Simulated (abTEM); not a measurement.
# SiC seen along [001] in a scanning transmission electron microscope

SiC (space group P6₃mc, No. 186), a = 3.099 Å and c = 5.082 Å. Multislice simulation (abTEM) with 100 keV electrons focused to a probe of 18 mrad half-angle, through 30 Å of crystal along [001], averaged over 2 snapshots of vibrating atoms. The potential is that of free atoms plus the change by bonding from a PBE density from GPAW (a 550 eV cutoff and 7 × 7 × 4 k-points). The annular bright-field detector collects from 9 to 18 mrad. Columns that are equal by symmetry are averaged. Symbols in the lower left quarter mark the atom columns.

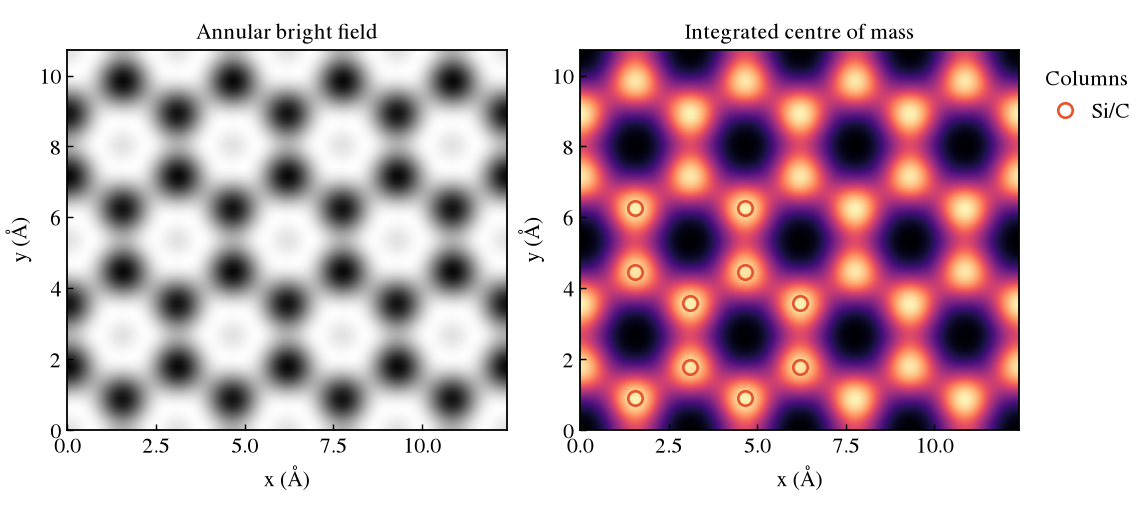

In the annular bright field atoms are dark: the Si/C column lies about 22 % under the open gap. The integrated centre-of-mass signal is built from the deflection of the beam and is bright on the atoms.

Run time: 13 s on 1 thread of Arm Neoverse N1, shared host (abTEM, STEM image, SiC).
